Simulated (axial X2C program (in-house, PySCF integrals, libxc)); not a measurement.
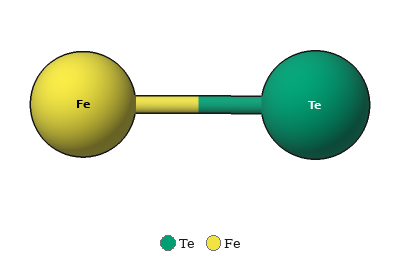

Figure 1. The molecule at the reference distance of 2.446 Å.

# Relativistic diatomic calculation for TeFe⁺

TeFe⁺, single determinant with Ω = 3/2 (not the lowest found). Computed at this level: PBE0, two-component X2C with atomic mean-field Coulomb and Gaunt terms, Te dyall-cv3z, Fe dyall-cv3z (cores contracted) (axial X2C program (in-house, PySCF integrals, libxc)).

## The input
```
{"zs": [52, 26], "q": 1, "bas": ["dyall-cv3z", "dyall-cv3z"], "levels": ["PBE0", "HF", "PBE50"], "cc": true, "r0": 2.37, "thr": -1.0, "nmax": 90, "npts": 10, "nst": 2, "ntry": 6}
```

The line is the task of a batch: nuclear charges, charge, bases, the levels to run, a first guess of the distance and further settings. This report covers PBE0 with spin-orbit coupling. The log is that of the reference distance 2.446 Å.

Hardware: 1 CPU thread, shared host.

Launched within a batch (the task file carries these settings):
```bash
python <driver script> task.json out
```

## Output
```
two-component X2C + atomic mean field  PBE0
basis functions 232  fitting functions 1228  grid points 5802
iter        total energy     max residual
   1      -8062.480642042     3.50e-01
   2      -8062.484558096     5.45e-04
   3      -8062.484556558     7.28e-04
   4      -8062.484558677     4.52e-04
   5      -8062.484559766     6.90e-05
   6      -8062.484559800     1.86e-05
   7      -8062.484559802     1.20e-05
   8      -8062.484559804     3.67e-06
converged
one-electron -11637.13520606  Coulomb 3519.58283059  exact exchange -57.34695547  xc functional -175.69119845  nuclear repulsion 292.49697022  atomic mean-field constant -4.39100063
```

## The points of the curve

| R (Å) | E (hartree) | dipole (D; origin at the first atom, positive when the second is positive) | highest filled (eV) | lowest empty (eV) |
| --- | --- | --- | --- | --- |
| 2.299 | −8062.479014 | 9.25 | −12.02 | −9.62 |
| 2.373 | −8062.483139 | 9.57 | −11.93 | −9.52 |
| 2.446 | −8062.484560 | 9.88 | −11.85 | −9.43 |
| 2.532 | −8062.483676 | 10.22 | −11.75 | −9.32 |
| 2.617 | −8062.480847 | 10.54 | −11.66 | −9.22 |

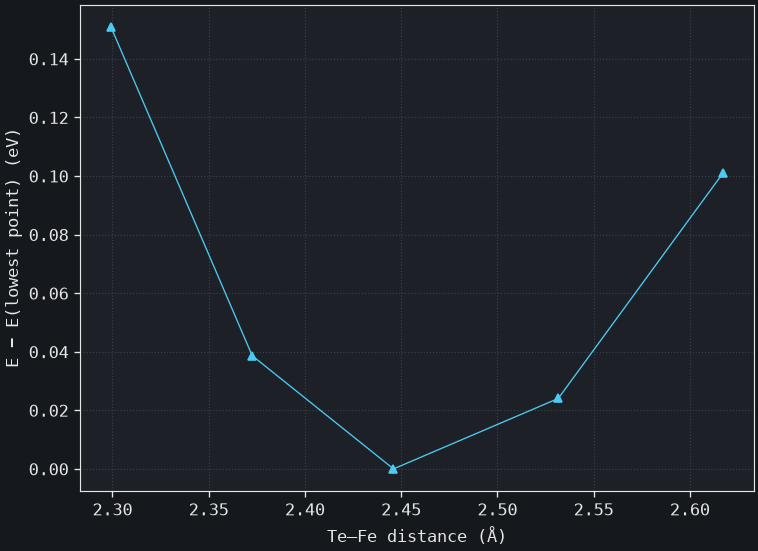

Figure 2. Energy at 5 bond lengths, for one set of occupations held fixed; the line joins the points. A polynomial of degree 3 through 5 points gives rₑ = 2.457 Å, ωₑ = 260.6 cm⁻¹ and Bₑ = 0.07141 cm⁻¹. The minimum lies 2.10 eV below Te + Fe⁺, each computed as one determinant at the same level.

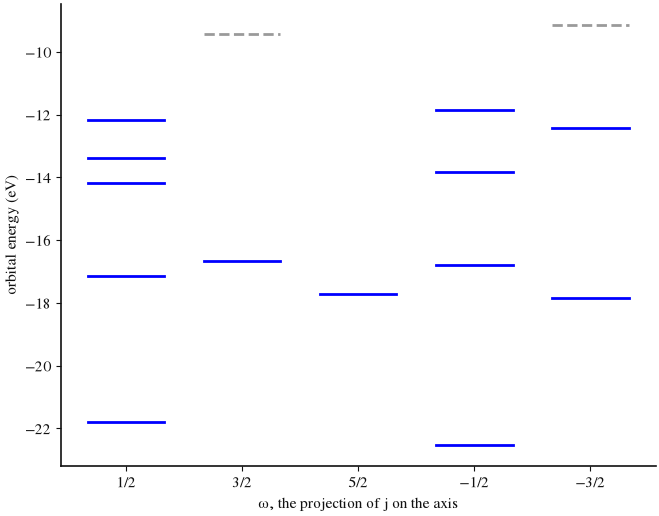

Figure 3. Orbital energies near the frontier at 2.45 Å, filled (solid) and empty (dashed). The highest filled spinor (−1/2; 86 % Te p, 8 % Fe p) lies at −11.85 eV, the lowest empty one (3/2; 83 % Te p, 13 % Fe p) at −9.43 eV.

## Results in brief

```tsv
quantity	value
outcome	converged
bond length rₑ	2.457 Å
ωₑ	260.6 cm⁻¹
energy at the minimum	−8062.48458 hartree
depth below the fragments	2.10 eV
wall time	9.8 s
```

## Remarks

Limits: 5 of the 10 points asked for were kept.
